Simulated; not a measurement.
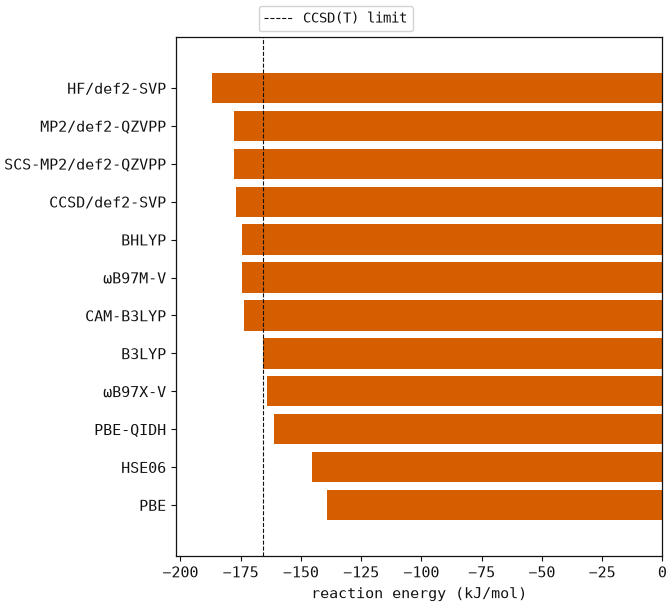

Electronic reaction energy of CH₅Al₂F ([CH3][AlH][AlH][F]) + SiH₄O₂ (O[SiH2]O) → CH₇AlO₂Si ([CH3][AlH][O][SiH2]O) + AlH₂F ([F][AlH2]) (SMILES in brackets) at several levels (functionals in def2-TZVPP unless a basis is named), isolated molecules at PBE0-D4 triple-zeta geometries, minima by their frequencies, no zero-point or thermal terms. The line is frozen-core CCSD(T) at the basis limit (MP2 extrapolated from triple and quadruple zeta, plus CCSD(T) less MP2 in a smaller set). PBE-QIDH holds a correlation term that converges slowly with the basis, so part of the distance to the limit is basis error. No dispersion term is added to BHLYP, CAM-B3LYP, B3LYP, PBE-QIDH, HSE06 and PBE. The distance of HF/def2-SVP, MP2/def2-QZVPP, SCS-MP2/def2-QZVPP and CCSD/def2-SVP to the limit includes basis error.

**What range do the values span, the line included?**

From −186.9 kJ/mol (HF/def2-SVP) to −139.2 kJ/mol (PBE).

**Give the values.**

```tsv
level	kJ/mol	less CCSD(T) limit
HF/def2-SVP	−186.9	−21.3
MP2/def2-QZVPP	−177.9	−12.3
SCS-MP2/def2-QZVPP	−177.8	−12.1
CCSD/def2-SVP	−177.0	−11.3
BHLYP	−174.4	−8.8
ωB97M-V	−174.4	−8.7
CAM-B3LYP	−173.6	−7.9
B3LYP	−165.8	−0.1
ωB97X-V	−164.1	1.6
PBE-QIDH	−161.0	4.6
HSE06	−145.6	20.1
PBE	−139.2	26.5
CCSD(T) limit	−165.7	0.0
```

Known limits of this run: one conformer of each flexible molecule.
